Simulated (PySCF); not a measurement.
Input

```
{"job": {"kind": "nmr", "xc": "PBE0", "basis": "pcSseg-1"}, "charge": 0, "multiplicity": 1}
Si    -2.591883     1.212807     0.608020
N     -1.800118    -0.289818     0.276937
Si    -0.380055    -0.494445    -0.684478
C      0.403291    -2.228799    -0.568300
Si     1.939004    -1.420682     0.220856
N      1.110879     0.114220     0.027271
Si     1.548720     1.704764     0.530772
H     -1.797810     2.118753     1.444703
H     -2.864468     1.832434    -0.686415
H     -3.827792     0.839425     1.302893
H     -1.949154    -1.008427     0.966674
H     -0.639482     0.097560    -1.994138
H     -0.121206    -2.946183     0.054814
H      0.579874    -2.705565    -1.526169
H      2.192683    -1.751363     1.625269
H      3.170148    -1.471758    -0.566965
H      0.774971     2.650828    -0.275738
H      1.253072     1.896069     1.959120
H      2.989521     1.859430     0.307739
```

Launched as:

```sh
OMP_NUM_THREADS=1 python probes_run.py task.json out
```

Geometry: GFN2-xTB.

Computed with PBE0/pcSseg-1, SCF density, gas phase, non-relativistic (PySCF).

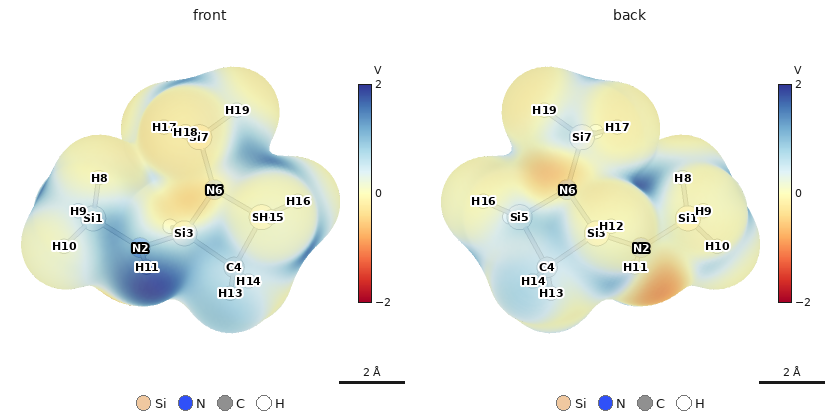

CH12N2Si4. The molecular electrostatic potential painted on the density surface at 0.002 e/bohr³, seen from the front and from behind; the colour scale runs from red (negative) to blue (positive).

> Where is the surface potential most negative and most positive?

The most negative region (about −0.8 V, or −18 kcal/mol for a unit charge) lies over N2, the most positive (about +1.8 V, or +42 kcal/mol for a unit charge) over H11.

> What dipole moment does the calculation give?

Its dipole moment is 1.34 D.

The PBE0/pcSseg-1 NMR shielding run behind this (19 atoms in its input) needed 48 s (wall time) on one thread of Arm Neoverse V2, with a peak memory of 0.93 GiB. The host was shared with other jobs.
